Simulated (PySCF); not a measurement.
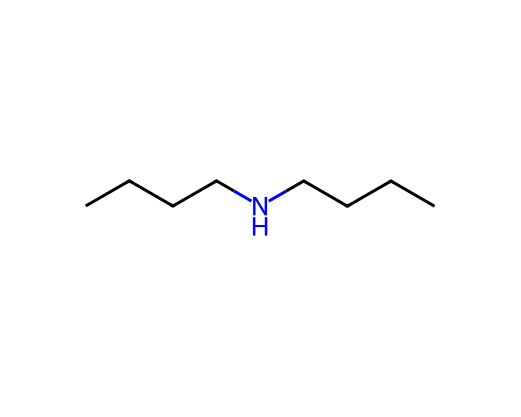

Simulated data, not a measurement (program: PySCF).

2D structure.

### Give its SMILES.

CCCCNCCCC

### Give the formula, hydrogens included.

C8H19N.

### An optimisation with PBE0-D3(BJ)/def2-SVP gave a structure of which point group?

C1. Other conformers may differ.

Timing: the PBE0-D3(BJ)/def2-SVP geometry optimisation behind this (28 atoms in its input) took 1.8 min of wall time on one thread (processor not recorded).
